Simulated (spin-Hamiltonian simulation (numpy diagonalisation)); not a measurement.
# Magnetometry of isolated spins: Cr³⁺

Computed from a spin Hamiltonian for Cr³⁺ in a powder, as isolated centres without exchange between them. Spin S = 3/2; g = 1.9785; no zero-field splitting. χ is taken as moment over field at 0.1 T.

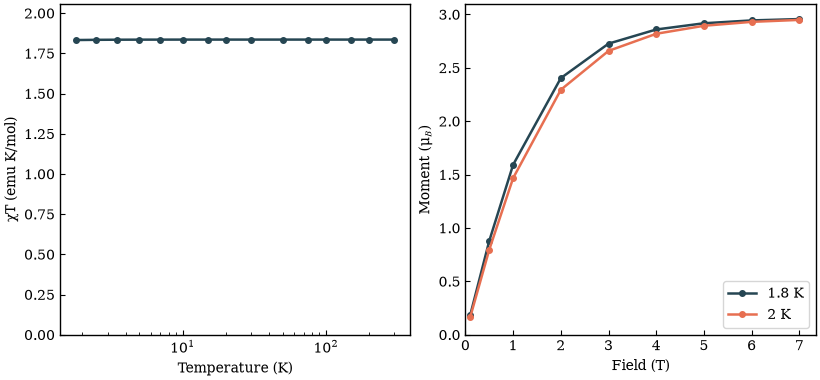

At 300 K χT is 1.836 emu K/mol, an effective moment of 3.83 μ_B. Free spins with S = 3/2 and these g values give the same: N_A μ_B² g² S(S + 1)/3k_B = 1.836. Down to 1.8 K it stays within 1 % of that value: Curie's law holds. At 1.8 K and 7 T the moment is 2.96 μ_B, close to the saturation value g S = 2.97 μ_B.
